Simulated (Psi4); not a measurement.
**Single-point calculation of GeNH3 (charge +1)**

System: GeNH3, charge +1, multiplicity 2.
Method: PBE0/cc-pVTZ, UKS (Psi4 1.11).

The run did not end well. The geometry is that of the parent species in another charge or spin state. The geometry comes from this level: GFN2-xTB.

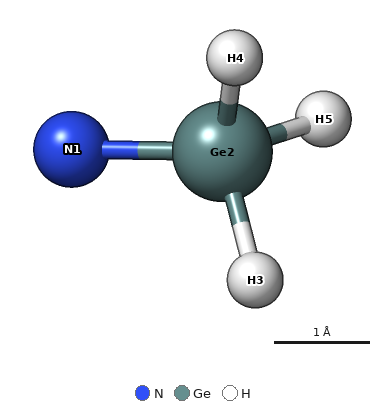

*The structure (ball-and-stick view, seen at a tilt; atoms are numbered from 1 in the order of the input). Sticks mark near contacts.*

Bond lengths as drawn: Ge–H 1.50 Å and Ge–N 1.73 Å.

Input (calc.dat):
```
memory 1600 mb

molecule {
  1 2
  N     -1.81016865     0.03949528     2.70930034
  Ge     0.01086593    -0.00024566    -0.01653510
  H     -1.37203565     1.12005957    -2.23148309
  H      0.75598494    -2.64093005    -0.75475661
  H      2.41537234     1.48162087     0.29345557
  units au
  symmetry c1
}

set {
  reference uks
  puream true
  scf_type pk
  dft_radial_points 75
  dft_spherical_points 302
  maxiter 100
}

result = energy('pbe0/cc-pVTZ')
```

Run on 1 thread of Intel Xeon (Granite Rapids), 64 GiB of memory available, shared host.

Launch command:
```bash
psi4 -n 1 calc.dat calc.out
```

Log:
```
Psi4 1.11 release

   => Loading Basis Set <=

    Name: CC-PVTZ
    Role: ORBITAL
    Keyword: BASIS

         ---------------------------------------------------------
                                   SCF
                              UKS Reference
                        1 Threads,   1525 MiB Core
         ---------------------------------------------------------

  ==> Geometry <==

    Molecular point group: c1
    Full point group: C1

    Geometry (in Bohr), charge = 1, multiplicity = 2:

       Center              X                  Y                   Z               Mass
    ------------   -----------------  -----------------  -----------------  -----------------
         N           -1.560230552283     0.034048864463     2.335433009662    14.003074004430
         GE           0.260804027717    -0.005692075537    -0.390402430338    73.921177761000
         H           -1.122097552283     1.114613154463    -2.605350420338     1.007825032230
         H            1.005923037717    -2.646376465537    -1.128623940338     1.007825032230
         H            2.665310437717     1.476174454463    -0.080411760338     1.007825032230

  Running in c1 symmetry.

  Rotational constants: A =      2.86474  B =      0.41703  C =      0.41702 [cm^-1]
  Rotational constants: A =  85882.86516  B =  12502.15787  C =  12501.82938 [MHz]
  Nuclear repulsion =  106.905912625311345

  Charge       = 1
  Multiplicity = 2
  Electrons    = 41
  Nalpha       = 21
  Nbeta        = 20

  ==> Algorithm <==

  SCF Algorithm Type is PK.
  DIIS enabled.
  MOM disabled.
  Fractional occupation disabled.
  Guess Type is SAD.
  Energy threshold   = 1.00e-06
  Density threshold  = 1.00e-06
  Integral threshold = 1.00e-12

  ==> Primary Basis <==

  Basis Set: CC-PVTZ
    Blend: CC-PVTZ
    Number of shells: 43
    Number of basis functions: 115
    Number of Cartesian functions: 129
    Spherical Harmonics?: true
    Max angular momentum: 3

  ==> DFT Potential <==

   => LibXC <=

    Version 7.1.2

   => Composite Functional: PBE0 <=

    PBE0 Hyb-GGA Exchange-Correlation Functional

    Deriv               =              1
    GGA                 =           TRUE
    Meta                =          FALSE

    Exchange Hybrid     =           TRUE
    MP2 Hybrid          =          FALSE

   => Exchange Functionals <=

    0.7500   Perdew, Burke & Ernzerhof

   => Exact (HF) Exchange <=

    0.2500               HF

   => Correlation Functionals <=

    1.0000   Perdew, Burke & Ernzerhof

   => LibXC Density Thresholds  <==

    XC_HYB_GGA_XC_PBEH:  1.00E-15

   => Molecular Quadrature <=

    Radial Scheme          =       TREUTLER
    Pruning Scheme         =           NONE
    Nuclear Scheme         =       TREUTLER

    Blocking Scheme        =         OCTREE
    BS radius alpha        =              1
    Pruning alpha          =              1
    Radial Points          =             75
    Spherical Points       =            302
    Total Points           =         109093
    Total Blocks           =            874
    Max Points             =            256
    Max Functions          =            115
    Weights Tolerance      =       1.00E-15

  ==> Integral Setup <==

  Using in-core PK algorithm.
   Calculation information:
      Number of atoms:                   5
      Number of AO shells:              43
      Number of primitives:            169
      Number of atomic orbitals:       129
      Number of basis functions:       115

      Integral cutoff                 1.00e-12
      Number of threads:                 1

  Performing in-core PK
  Using 44495570 doubles for integral storage.
  We computed 446860 shell quartets total.
  Whereas there are 447931 unique shell quartets.

  ==> DiskJK: Disk-Based J/K Matrices <==

    J tasked:                  Yes
    K tasked:                  Yes
    wK tasked:                  No
    Memory [MiB]:             1029
    Schwarz Cutoff:          1E-12

  Cached 33.4% of DFT collocation blocks in 0.105 [GiB].

  Minimum eigenvalue in the overlap matrix is 1.7903965373E-03.
  Reciprocal condition number of the overlap matrix is 3.4824055566E-04.
    Using symmetric orthogonalization.

  ==> Pre-Iterations <==

  SCF Guess: Superposition of Atomic Densities via on-the-fly atomic UHF (no occupation information).

   -------------------------
    Irrep   Nso     Nmo
   -------------------------
     A        115     115
   -------------------------
    Total     115     115
   -------------------------

  ==> Iterations <==

                        Total Energy        Delta E     RMS |[F,P]|

   @UKS iter SAD: -2129.74982475458000   -2.12975e+03   0.00000e+00
   @UKS iter   1: -2131.41063127614279   -1.66081e+00   1.97681e-02 ADIIS/DIIS
   @UKS iter   2: -2124.58582632259549    6.82480e+00   5.36157e-02 ADIIS/DIIS
   @UKS iter   3: -2132.59987234918435   -8.01405e+00   6.07340e-03 ADIIS/DIIS
   @UKS iter   4: -2131.83949344432631    7.60379e-01   1.07706e-02 ADIIS/DIIS
   @UKS iter   5: -2132.71842356446541   -8.78930e-01   5.27088e-04 ADIIS/DIIS
   @UKS iter   6: -2132.72071077163719   -2.28721e-03   8.14240e-05 DIIS
   @UKS iter   7: -2132.72099509191776   -2.84320e-04   5.73939e-05 DIIS
   @UKS iter   8: -2132.72128242197505   -2.87330e-04   6.32697e-05 DIIS
   @UKS iter   9: -2132.72130593225165   -2.35103e-05   6.34983e-05 DIIS
[... 81 lines of further cycles ...]
   @UKS iter  91: -2132.71819907053759    1.47030e-04   2.77756e-04 ADIIS/DIIS
   @UKS iter  92: -2132.71731181001724    8.87261e-04   3.50821e-04 ADIIS/DIIS
   @UKS iter  93: -2132.71700460088960    3.07209e-04   3.71564e-04 ADIIS/DIIS
   @UKS iter  94: -2132.71734746676248   -3.42866e-04   3.51362e-04 ADIIS/DIIS
   @UKS iter  95: -2132.71725090888367    9.65579e-05   3.59837e-04 ADIIS/DIIS
   @UKS iter  96: -2132.71744513977001   -1.94231e-04   3.45367e-04 ADIIS/DIIS
   @UKS iter  97: -2132.71990965582927   -2.46452e-03   1.40842e-04 ADIIS/DIIS
   @UKS iter  98: -2132.71969885195404    2.10804e-04   1.10704e-04 ADIIS/DIIS
   @UKS iter  99: -2132.71799460592547    1.70425e-03   2.75750e-04 ADIIS/DIIS
   @UKS iter 100: -2132.71840271795008   -4.08112e-04   2.46845e-04 ADIIS/DIIS

PsiException: Could not converge SCF iterations in 100 iterations.

  Failed to converge.

psi4.driver.p4util.exceptions.SCFConvergenceError: Could not converge SCF iterations in 100 iterations.

Printing out the relevant lines from the Psithon --> Python processed input file:
    core.set_global_option("PUREAM", "true")
    core.set_global_option("SCF_TYPE", "pk")
    core.set_global_option("DFT_RADIAL_POINTS", 75)
    core.set_global_option("DFT_SPHERICAL_POINTS", 302)
    core.set_global_option("MAXITER", 100)
--> result = energy('pbe0/cc-pVTZ')

!-------------------------------------------------------!
!                                                       !
!  Could not converge SCF iterations in 100 iterations. !
!                                                       !
!-------------------------------------------------------!

    Psi4 run time: 0:01:24.60
```

Outcome:

```json
{"quantity": "outcome", "value": "not converged"}
{"quantity": "wall time", "value": "86 s"}
{"quantity": "peak memory", "value": "1.5 GiB"}
```

The run did not converge: “Could not converge SCF iterations in 100 iterations.” Its last values are not results.
